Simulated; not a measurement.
**GdPd3: single-point calculation**

- system: GdPd3 (8 atoms in the cell)
- method: DFT PBE+U, scalar-relativistic, plane waves, PAW, Ueff = 6 eV on Gd f, spin-polarised

It belongs to a series of runs on one base structure; here: coarse mesh, to find the state of the open shells. Figures and captions count atoms from 1; the log counts them from 0 in places.

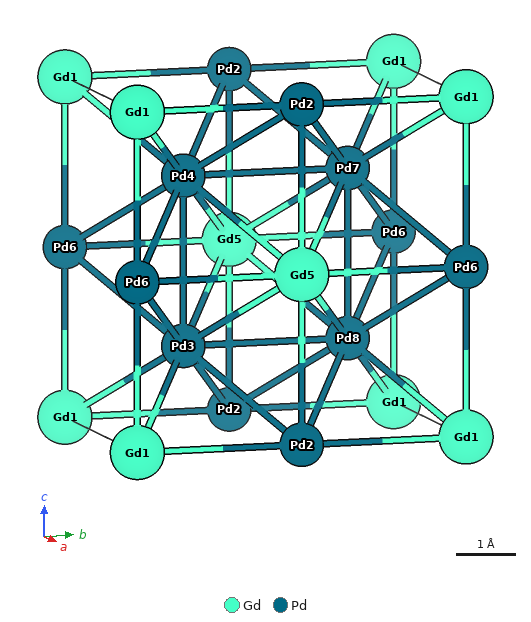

Fig. 1: The structure (ball-and-stick view of the reduced cell, seen slightly off an axis; atoms are numbered from 1 in the order of the input). An atom can appear more than once, as a periodic image. Near neighbours in the periodic cell (some may lie outside the picture): Gd has 12 Pd at 2.94 Å; Pd has 4 Gd at 2.94 Å and 8 Pd at 2.94 Å.

Key numbers

| quantity | value |
| --- | --- |
| outcome | converged |
| space group (tolerance 0.01 Å) | Pm-3m (221) |
| electrons treated | 144 |
| free energy | −60507.9173 eV |
| Fermi energy | 17.585 eV |
| gap on the k-point mesh | none (metallic) |
| net moment of the cell | 0.00 μB |
| integrated absolute moment | 14.39 μB |
| pressure | −0.06 GPa |
| largest force (length of the vector) | under 0.001 eV/Å |
| hardware | 4 threads of AMD EPYC (Zen 5), 32 GiB of memory available, shared host |
| wall time | 3.8 s (CPU time 13 s) |
| peak memory | 0.97 GiB |

DFT+U on an f shell has many self-consistent states, and spin–orbit coupling is left out here.

The input
```yaml
crystal:
  lattice:
    - [4.1545574976, 0.0, 0.0]
    - [0.0, 4.1545574976, 4.1545574976]
    - [0.0, 0.0, 8.3091149952]
  atoms:
    - { symbol: Gd, position: [0.0, 0.0, 0.0], spin: 7.0 }
    - { symbol: Pd, position: [0.0, 0.5, 0.0] }
    - { symbol: Pd, position: [0.5, 0.5, 0.75] }
    - { symbol: Pd, position: [0.5, 0.0, 0.25] }
    - { symbol: Gd, position: [0.0, 0.0, 0.5], spin: -7.0 }
    - { symbol: Pd, position: [0.0, 0.5, 0.5] }
    - { symbol: Pd, position: [0.5, 0.5, 0.25] }
    - { symbol: Pd, position: [0.5, 0.0, 0.75] }
basis:
  ecutwfc: 420
  ecutrho_ratio: 4
kpoints:
  mp_grid: { grid: [4, 4, 4] }
hamiltonian:
  xc: pbe
  hubbard: { sites: [{ species: Gd, l: f, u_eff: 6.0 }] }
scf:
  occupations: { method: gaussian, width: 0.05 }
output:
  forces: true
  stress: true
  eigenvalues: true
  populations: true
  hubbard: { sites: [{ species: Gd, l: f }] }
magnetization:
  spin_polarized: true
```

Command:
```bash
dft run input.yaml --threads 4 --pin off --max-ram 7168MiB --backend cpu --events-out ev --progress --plain --runs-dir out
```

Output
```
Gd: projections on atomic orbitals take those of the free atom [Kr 4d10] 4f7 5s2 5p6 5d1 6s2, of charge +0.00 (hamiltonian.pseudopotentials.projection_atoms); the dataset's partial waves leave at most 2.5e-4 of an orbital's norm unspanned inside its sphere
Pd: projections on atomic orbitals take those of the free atom [Ar 3d10] 4s2 4p6 4d10, of charge +0.00 (hamiltonian.pseudopotentials.projection_atoms); the dataset's partial waves leave at most 1.0e-5 of an orbital's norm unspanned inside its sphere
Engine: dft, x86_64-unknown-linux-gnu
Pseudopotentials: kind: paw
Pseudopotential: Gd, paw, valence charge 18, recommended cutoff 420 eV (normal), Gd.paw
Pseudopotential: Pd, paw, valence charge 18, recommended cutoff 420 eV (normal), Pd.paw
Functional definition: PBE
  parameter kappa = 0.804
  parameter beta = 0.06672455060314922
  exchange = pbe_x(kappa = kappa, mu = beta*pi^2/3)
  correlation = pbe_c(beta = beta)
Crystal: 8 atoms, lattice volume = 143.418 Å³
Basis set: ecut = 420 eV, 2737 PW (Γ), exchange–correlation on 60×80×120 points (8 copies of the dense FFT grid, shifted against one another)
Bands: 95, of which v1, the nominal top of the filled ones, is band 72 counted from 1 (71 counted from 0)
Symmetry: 16 space group operations
Space group: P4/mmm (ITA 123), of the structure as read, at distance tolerance 5.2e-5 Å
Magnetic group: BNS 123.349 (UNI 1009), of the structure as read, at distance tolerance 5.2e-5 Å
k-points: 18 of 64
Non-local potential: Gd, projectors of the file, l = 0: 3, l = 1: 2, l = 2: 2, l = 3: 3
Non-local potential: Pd, projectors of the file, l = 0: 2, l = 1: 2, l = 2: 2, l = 3: 1
PAW form: soft (Blöchl's): semilocal exchange-correlation on the pseudo side does not see the compensation charge
PAW one-centre angular grid: Gd, 590 points (default); XC on 64 Gauss nodes
PAW one-centre angular grid: Pd, 590 points (default); XC on 64 Gauss nodes
Initial density: superposition of atomic densities (chi_scale 0.1, normalization cell, long waves kept (reshape's long-wave potential 0.00 eV rms))
Starting moments: Σ|m| = 14 μB on 2 of 8 sites
Starting magnetic order: antiferromagnet; a translation exchanges its spin sublattices: spin-degenerate at every k-point
Initial wavefunctions: pseudopotential atomic-orbital guess
Functional: x = pbe(κ = 0.804, μ = 0.2195149727645171), c = pbe(β = 0.06672455060314922)
SCF iter   1: F=—  HF=-60540.744878 eV  |F-HF|=—  |Δ(HF+E_count)|=         —  Δρ=1.66e-1 (↑1.66e-1 ↓1.66e-1)  dr2=2.63e2  dr2_m=2.30e-1  M=0.000 μB ∫|m|=14.498 μB  β_m=0.30  ethr=3.10e-3  ⟨swp⟩=5.5  Hψ=5744  notcnv=0  defer=64
Mixer restart at iter 1: flushing history
preconditioner: auto → Kerker (q_TF=auto, 2.730 Å⁻¹)  [metal: Δε(μ)=0.011 eV  Ē_g=8.958 eV  σ=0.050 eV  W_gap=0.12  n_scr=46 (ndim 8)  ℏωp=29.7 eV  f_vac=0.000  D(μ)=9.49/eV (n_scr^D=104)]
spin=Collinear: Kerker preconditioning applied to the charge; magnetization (m = ρ↑ − ρ↓) channel mixes plain (no charge-response kernel on spin).
SCF iter   2: F=—  HF=-60508.515133 eV  |F-HF|=—  |Δ(HF+E_count)|=    3.22e1  Δρ=4.38e-2 (↑4.38e-2 ↓4.38e-2)  dr2=1.63e1  dr2_m=2.77e-1  M=0.000 μB ∫|m|=14.294 μB  β_m=0.34  ethr=3.10e-3  ⟨swp⟩=3.2  Hψ=3531  notcnv=0  defer=280
SCF iter   3: F=—  HF=-60506.690735 eV  |F-HF|=—  |Δ(HF+E_count)|=    1.82e0  Δρ=2.12e-2 (↑2.12e-2 ↓2.12e-2)  dr2=1.13e0  dr2_m=2.27e-1  M=0.000 μB ∫|m|=14.284 μB  β_m=0.53  ethr=3.10e-3  ⟨swp⟩=2.0  Hψ=2823  notcnv=0  defer=291
SCF iter   4: F=—  HF=-60507.564962 eV  |F-HF|=—  |Δ(HF+E_count)|=   8.74e-1  Δρ=9.59e-3 (↑9.59e-3 ↓9.59e-3)  dr2=2.37e-1  dr2_m=5.56e-2  M=0.000 μB ∫|m|=14.354 μB  β_m=0.70  ethr=7.86e-4  ⟨swp⟩=2.0  Hψ=2633  notcnv=0  defer=291
SCF iter   5: F=—  HF=-60507.933000 eV  |F-HF|=—  |Δ(HF+E_count)|=   3.68e-1  Δρ=3.29e-3 (↑3.29e-3 ↓3.29e-3)  dr2=7.66e-2  dr2_m=1.21e-4  M=0.000 μB ∫|m|=14.385 μB  β_m=0.73  ethr=1.64e-4  ⟨swp⟩=2.1  Hψ=2887  notcnv=0  defer=291
SCF iter   6: F=—  HF=-60507.925586 eV  |F-HF|=—  |Δ(HF+E_count)|=   7.41e-3  Δρ=2.92e-3 (↑2.92e-3 ↓2.92e-3)  dr2=6.14e-2  dr2_m=3.97e-6  M=0.000 μB ∫|m|=14.387 μB  β_m=0.61  ethr=5.32e-5  ⟨swp⟩=2.3  Hψ=3094  notcnv=0  defer=296
SCF iter   7: F=—  HF=-60507.918676 eV  |F-HF|=—  |Δ(HF+E_count)|=   6.91e-3  Δρ=1.15e-3 (↑1.15e-3 ↓1.15e-3)  dr2=9.55e-3  dr2_m=5.91e-6  M=0.000 μB ∫|m|=14.387 μB  β_m=0.81  ethr=4.27e-5  ⟨swp⟩=1.0  Hψ=1710  notcnv=0  defer=294
SCF iter   8: F=—  HF=-60507.917456 eV  |F-HF|=—  |Δ(HF+E_count)|=   1.22e-3  Δρ=3.00e-4 (↑3.00e-4 ↓3.00e-4)  dr2=6.81e-4  dr2_m=2.76e-7  M=0.000 μB ∫|m|=14.388 μB  β_m=0.90  ethr=6.63e-6  ⟨swp⟩=2.6  Hψ=2801  notcnv=0  defer=294
SCF iter   9: F=—  HF=-60507.917300 eV  |F-HF|=—  |Δ(HF+E_count)|=   1.56e-4  Δρ=8.42e-5 (↑8.42e-5 ↓8.42e-5)  dr2=4.78e-5  dr2_m=5.01e-7  M=0.000 μB ∫|m|=14.388 μB  β_m=0.95  ethr=4.73e-7  ⟨swp⟩=2.0  Hψ=2743  notcnv=0  defer=295
SCF iter  10: F=—  HF=-60507.917288 eV  |F-HF|=—  |Δ(HF+E_count)|=   1.18e-5  Δρ=1.82e-5 (↑1.82e-5 ↓1.82e-5)  dr2=2.05e-6  dr2_m=7.38e-9  M=0.000 μB ∫|m|=14.388 μB  β_m=0.98  ethr=3.32e-8  ⟨swp⟩=2.1  Hψ=2842  notcnv=0  defer=295
SCF iter  11: F=—  HF=-60507.917288 eV  |F-HF|=—  |Δ(HF+E_count)|=   1.63e-7  Δρ=4.94e-6 (↑4.94e-6 ↓4.94e-6)  dr2=1.56e-7  dr2_m=7.40e-11  M=0.000 μB ∫|m|=14.388 μB  β_m=0.99  ethr=1.42e-9  ⟨swp⟩=2.0  Hψ=2925  notcnv=0  defer=295
SCF iter  12: F=-60507.917288 eV  HF=-60507.917288 eV  |F-HF|=8.09e-8  |Δ(HF+E_count)|=   4.87e-9  Δρ=3.80e-6 (↑3.80e-6 ↓3.80e-6)  dr2=9.78e-8  dr2_m=5.34e-12  M=0.000 μB ∫|m|=14.388 μB  ethr=6.94e-11  ⟨swp⟩=11.3  Hψ=9004  notcnv=0
SCF 1 converged in 12 iterations: F = -60507.917288 eV  dr2 = 9.78e-8
  greatest PAW one-centre occupation: 0.999 electrons in one spin orbital (limit 2), on the Gd atom at site 4 (counted from 0), in its partial waves of l = 0
```

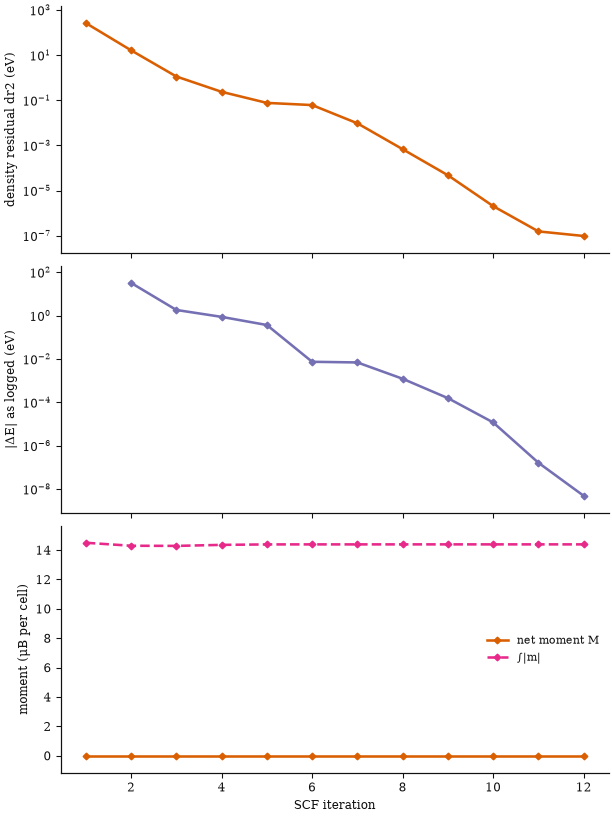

Fig. 2: Convergence of the self-consistent field: density residual dr2, size of the energy change and magnetic moment against the SCF iteration. The residual falls at every step. The net moment stays at 0.0 μB per cell.

```
SCF converged after 12 iterations
Magnetization: 0.0000 μB (72.0000 up, 72.0000 down)
Absolute magnetization: 14.3911 μB (∫|ρ↑−ρ↓|, with the PAW one-centre terms)
Spin contamination: 7.0345 ħ² per cell (⟨S²⟩ above its minimum at these occupations)
Per-site moments (μB) at R_I (Å): [(7.033461915801256, 1.211807758995229), (7.935486028669737e-16, 1.211807758995229), (5.3064209791377395e-17, 1.211807758995229), (-4.432388446103634e-16, 1.211807758995229), (-7.033461915801256, 1.211807758995229), (-7.935486028669737e-16, 1.211807758995229), (-5.306420979137694e-17, 1.211807758995229), (4.2419657537863055e-16, 1.211807758995229)]
Free energy (F): -60507.917288 eV
Harris-Foulkes:  -60507.917288 eV  (|F-HF|=8.09e-8)
Internal energy: -60507.911995 eV  (E = F + TS)
E sigma→0 (E₀):  -60507.914641 eV
Entropy (-TS):   -0.005293 eV (-0.662 meV/atom)
Fermi energy:    17.585446 eV
--- Per-component energies (eV) ---
  E_band       = -923.792477
  E_kinetic    = 3904.390600
  E_local      = -14922.997327  (includes V_loc(G=0)·N_el)
  E_nonlocal   = 1873.583627
  E_hartree    = 6116.932543
  E_xc         = -1484.766777
  E_vxc        = -1783.471240  (∫ρ·V_xc dr)
  E_hubbard    = 0.240187  (on-site DFT+U / exact-exchange correction)
  E_vhub       = -41.739736  (the Hubbard potential's part of the band-sum identity)
  E_paw        = -35400.461855  (= ΣΔE_a)
  E_vpaw       = -2187.451391  (= ΣTr[D̂ρ^β])
  E_aug_tail   = 0.001347  (compensation charges beyond the density's cutoff)
  E_ewald      = -20594.834338
  E_smearing   = -0.005293  (= −TS)
  E_closure    = -0.000000  (closes the sum)
  Σ components = -60507.917288   (vs F -60507.917288, Δ=0.00e0)
--- Forces (eV/Å), atoms counted from 1 ---
  atom   1  Gd     0.00000000     0.00000000     0.00000000
  atom   2  Pd    -0.00000000     0.00000000     0.00000000
  atom   3  Pd     0.00000000     0.00000000     0.00000000
  atom   4  Pd    -0.00000000     0.00000000     0.00000000
  atom   5  Gd     0.00000000     0.00000000    -0.00000000
  atom   6  Pd    -0.00000000     0.00000000    -0.00000000
  atom   7  Pd    -0.00000000    -0.00000000     0.00000000
  atom   8  Pd    -0.00000000     0.00000000    -0.00000000
  max |Σ_I F_I| component: 2.02e-28 eV/Å
--- Stress (GPa, compression-positive) ---
       -0.450100       0.000000       0.000000
        0.000000       0.135400      -0.000000
        0.000000      -0.000000       0.135400
  P = ⅓ Tr σ = -0.0598 GPa (-0.598 kbar)
--- Band table (eV; the first three rows and the last of 36) ---
  k-point 0 ↑: bands = ["-66.1367", "-66.1237", "-66.1237", "-66.1173", "-66.1164", "-66.1118", "-31.9784", "-31.9512", "-31.9478", "-31.9478", "-31.9152", "-31.9152", "-31.9081", "-31.9081", "-31.9052", "-31.8992", "-31.8992", "-31.8577", "-31.8267", "-31.7691", "-31.7431", "-31.7420", "-31.7420", "-31.7120", "-26.8871", "-23.7905", "-4.3344", "-4.3344", "-4.2997", "-2.1071", "-2.1071", "-2.0605", "10.4018", "10.4018", "10.4113", "10.4198", "10.4260", "10.4260", "10.4390", "11.6704", "13.1273", "13.1384", "13.5335", "13.6085", "13.6085", "13.6098", "14.4954", "14.4954", "14.7212", "14.7516", "15.0591", "15.0917", "15.1857", "15.1857", "15.2338", "15.2338", "15.3540", "15.5024", "15.5024", "15.5161", "15.7414", "15.9771", "15.9771", "16.1254", "16.4158", "16.6902", "16.6934", "16.9220", "17.1484", "17.5756", "17.5775", "17.5775", "19.6785", "19.6785", "20.6936", "20.6936", "21.1417", "21.1696", "21.1698", "21.1698", "21.2150", "21.6188", "21.6188", "21.6888", "21.6949", "22.0129", "22.0129", "22.0275", "22.4378", "23.6802", "23.8427", "23.8427", "24.3026", "24.8596", "28.2655"]
  k-point 1 ↑: bands = ["-66.1352", "-66.1265", "-66.1226", "-66.1174", "-66.1156", "-66.1122", "-31.9701", "-31.9487", "-31.9465", "-31.9373", "-31.9212", "-31.9137", "-31.9115", "-31.9096", "-31.9066", "-31.9033", "-31.8968", "-31.8661", "-31.8143", "-31.7646", "-31.7549", "-31.7464", "-31.7390", "-31.7182", "-26.8862", "-23.7897", "-4.3447", "-4.3340", "-4.2999", "-2.1241", "-2.1088", "-2.0610", "10.3970", "10.4021", "10.4111", "10.4174", "10.4199", "10.4224", "10.4382", "12.0484", "13.3484", "13.3729", "13.6863", "13.7677", "13.7691", "13.8389", "14.1318", "14.3612", "14.5530", "14.7124", "14.7631", "14.8086", "14.8746", "15.0640", "15.0917", "15.3901", "15.5488", "15.5805", "15.5989", "15.6519", "15.8894", "16.0372", "16.0700", "16.1339", "16.5790", "16.6668", "16.7022", "16.8945", "17.1232", "17.1622", "17.2640", "17.4669", "19.6092", "19.8708", "19.9606", "20.1668", "20.6839", "20.9756", "21.1695", "21.2122", "21.5865", "21.6099", "21.6744", "21.7019", "21.7456", "21.7995", "21.8757", "22.4282", "22.8442", "23.2693", "23.9206", "24.3039", "24.6665", "25.2336", "27.4265"]
  k-point 2 ↑: bands = ["-66.1313", "-66.1312", "-66.1201", "-66.1199", "-66.1136", "-66.1133", "-31.9553", "-31.9551", "-31.9346", "-31.9344", "-31.9213", "-31.9153", "-31.9148", "-31.9104", "-31.9100", "-31.9082", "-31.8855", "-31.8847", "-31.7853", "-31.7848", "-31.7548", "-31.7548", "-31.7303", "-31.7300", "-26.8854", "-23.7890", "-4.3549", "-4.3336", "-4.3001", "-2.1410", "-2.1104", "-2.0615", "10.3913", "10.4023", "10.4108", "10.4147", "10.4153", "10.4190", "10.4376", "12.9806", "13.0718", "13.7825", "13.8890", "13.9588", "14.0115", "14.0858", "14.1399", "14.1551", "14.1786", "14.1890", "14.2429", "14.4904", "14.4933", "15.1596", "15.1900", "15.7380", "15.7441", "15.7551", "15.7989", "15.8064", "15.8323", "16.2994", "16.3041", "16.3239", "16.3269", "16.4487", "16.5190", "16.6537", "16.6553", "17.1505", "17.1538", "18.0547", "18.2751", "19.6355", "19.7077", "20.2013", "20.6859", "20.7415", "21.1516", "21.2907", "21.5914", "21.6208", "21.7027", "21.7078", "21.7498", "21.7818", "22.1202", "22.3965", "22.7151", "23.1738", "23.9993", "24.3669", "26.2495", "26.2593", "26.4579"]
  k-point 17 ↓: bands = ["-66.1239", "-66.1237", "-66.1237", "-66.1235", "-66.1173", "-66.1173", "-31.9745", "-31.9722", "-31.9172", "-31.9171", "-31.9167", "-31.9167", "-31.9156", "-31.9156", "-31.9095", "-31.9018", "-31.8544", "-31.8502", "-31.8270", "-31.8270", "-31.7685", "-31.7684", "-31.7123", "-31.7123", "-26.8810", "-23.7834", "-4.3976", "-4.3457", "-4.3457", "-2.1949", "-2.1249", "-2.1249", "10.3939", "10.4026", "10.4026", "10.4034", "10.4057", "10.4264", "10.4264", "14.4947", "14.4982", "14.4984", "14.4984", "14.6810", "14.6844", "14.7605", "14.7947", "15.0469", "15.0469", "15.0717", "15.0717", "15.1588", "15.1810", "15.1856", "15.1856", "15.2097", "15.2676", "15.2676", "15.2765", "15.3616", "15.3616", "15.7288", "15.7288", "15.9533", "15.9708", "15.9708", "16.0074", "16.1415", "16.1415", "16.4165", "16.4186", "16.9125", "16.9448", "19.6133", "19.6865", "19.6865", "19.7541", "20.4145", "20.7154", "20.7154", "21.0694", "21.6777", "21.7004", "21.7249", "21.7249", "21.7297", "21.7496", "21.7496", "22.0507", "22.5395", "24.3102", "24.3894", "24.7462", "24.7462", "28.2581"]
Occupation matrices written to [file]
--- Löwdin populations: 8 sites ---
  site symbol       q [e]    m [muB]
     0     Gd     19.0160     7.1581
     1     Pd     17.3803    -0.0000
     2     Pd     17.3801    -0.0000
     3     Pd     17.3801    -0.0000
     4     Gd     19.0160    -7.1581
     5     Pd     17.3803    -0.0000
     6     Pd     17.3801    -0.0000
     7     Pd     17.3801    -0.0000
  spilling = 0.011715 (of n_electrons = 144.000000)
--- Occupation matrices: 2 shells (run DFT+U table (all-electron-ortho-atomic); ε = 7.69e-5) ---
  Gd0 f_4F: site group Oh (m-3m); on the run's cell D4h (4/mmm)
  Gd0 f_4F up     Tr n = 6.9982  λ = 1.000 1.000 1.000 1.000 1.000 1.000 1.000  [6× z3 0.17 (T1u 0.50) T1u(0.50)/Eu(0.67) | xyz 1.00 (A2u 1.00) A2u(1.00)/B1u(1.00)]
  Gd0 f_4F dn     Tr n = 0.0385  λ = 0.004 0.004 0.004 0.006 0.007 0.007 0.007  [x(x2-3y2) 0.62 (T1u 1.00) T1u(1.00)/A2u(1.00) | 2× z3 0.50 (T1u 1.00) T1u(1.00)/Eu(1.00) | xyz 1.00 (A2u 1.00) A2u(1.00)/B1u(1.00) | 3× z(x2-y2) 0.33 (T2u 1.00) T2u(1.00)/Eu(0.67)]
  Gd4 f_4F: site group Oh (m-3m); on the run's cell D4h (4/mmm)
  Gd4 f_4F up     Tr n = 0.0385  λ = 0.004 0.004 0.004 0.006 0.007 0.007 0.007  [x(x2-3y2) 0.62 (T1u 1.00) T1u(1.00)/A2u(1.00) | 2× z3 0.50 (T1u 1.00) T1u(1.00)/Eu(1.00) | xyz 1.00 (A2u 1.00) A2u(1.00)/B1u(1.00) | 3× z(x2-y2) 0.33 (T2u 1.00) T2u(1.00)/Eu(0.67)]
  Gd4 f_4F dn     Tr n = 6.9982  λ = 1.000 1.000 1.000 1.000 1.000 1.000 1.000  [6× z3 0.17 (T1u 0.50) T1u(0.50)/Eu(0.67) | xyz 1.00 (A2u 1.00) A2u(1.00)/B1u(1.00)]
  Tr n, λ and their labels are of the run-group-symmetrised matrices; stabiliser: 32 of 64 elements of G0×{1,Θ} (closed), max defect 4.0e-15 at τ = 1.6e-5
```

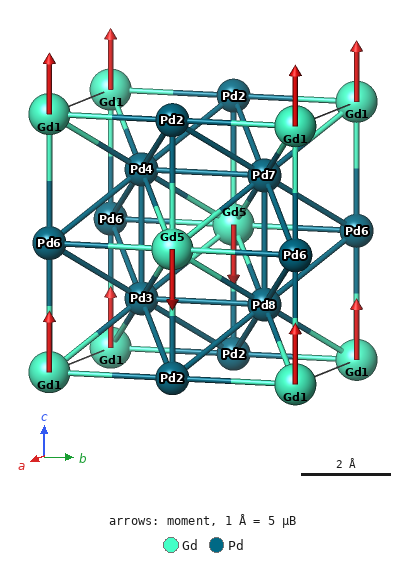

Fig. 3: Magnetic moments of the sites as red arrows (ball-and-stick view of the reduced cell, seen slightly off an axis; atoms are numbered from 1 in the order of the input); small moments hardly show. The run is collinear, so the axis drawn is arbitrary. Site moments: Gd1 (7.03 μB); Gd5 (−7.03 μB). They are counted near the atoms and needn't add up to the moment of the cell.
